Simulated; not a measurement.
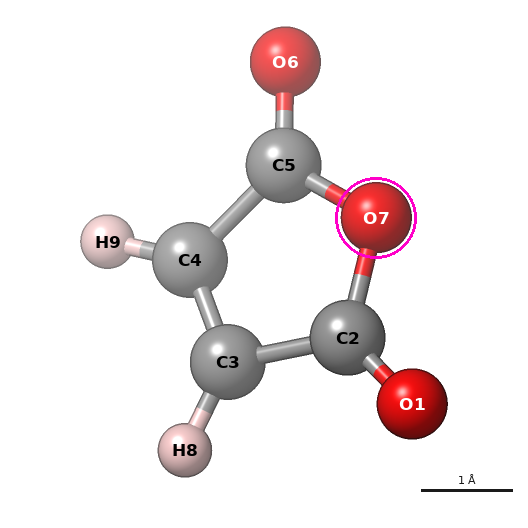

Orthographic view. Atoms fade into the background with distance from the viewer. Computed geometry: PBE0-D4/def2-TZVP optimisation. No frequency run is at hand to confirm it as a minimum.

Name the neighbours of the circled atom.

Answer. The circled atom is O7; it is bonded to C2, C5.

What is the shortest path along bonds from the circled atom to H8?

Answer. O7–C2–C3–H8, 3 bonds; through space the two are 3.33 Å apart.

Which atom is nearest the viewer?

Answer. O1, 1.3 Å in front of the mean position.

Run time: the PBE0-D4/def2-TZVP relaxation behind this took 5.5 s of wall time on one NVIDIA H100 GPU, with 3 threads (processor not recorded). Shared GPU; development build.
